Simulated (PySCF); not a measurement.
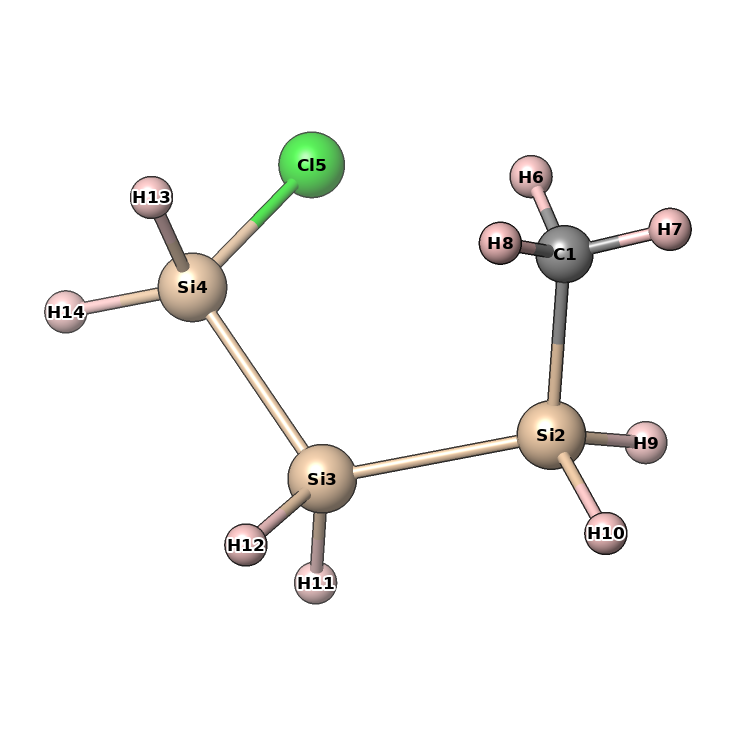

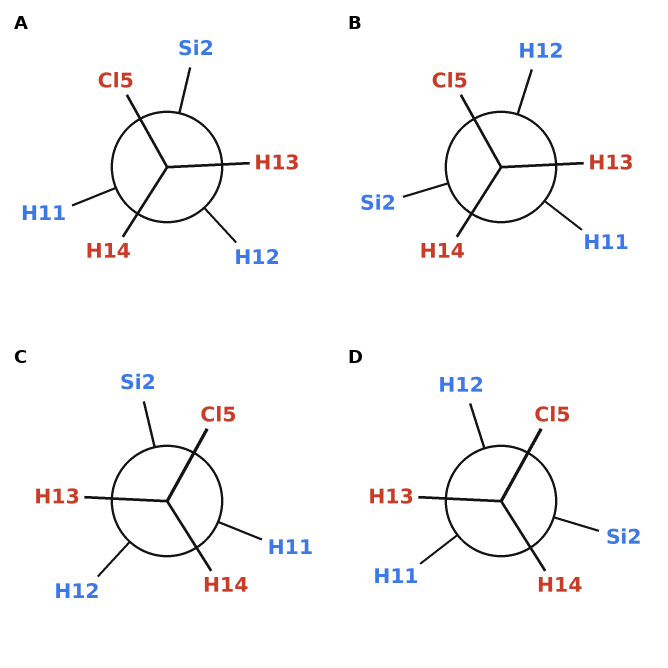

Atoms fade into the background with distance from the viewer. Bonds that would overlap in a projection are set slightly apart. The computed structure is the end point of a GFN2-xTB optimisation. No frequency run is at hand to confirm it as a minimum.

Question: Which Newman projection shows the view along Si4–Si3, with Si4 in front?

Answer: A. The torsion angle Cl5–Si4–Si3–Si2 is 42°, synclinal (gauche).

The TDDFT B3LYP/def2-SVPD run behind this (14 atoms in its input) took 48 s of wall time on one thread of Arm Neoverse N1, with a peak memory of 0.72 GiB. The host was shared, so the time is rough.
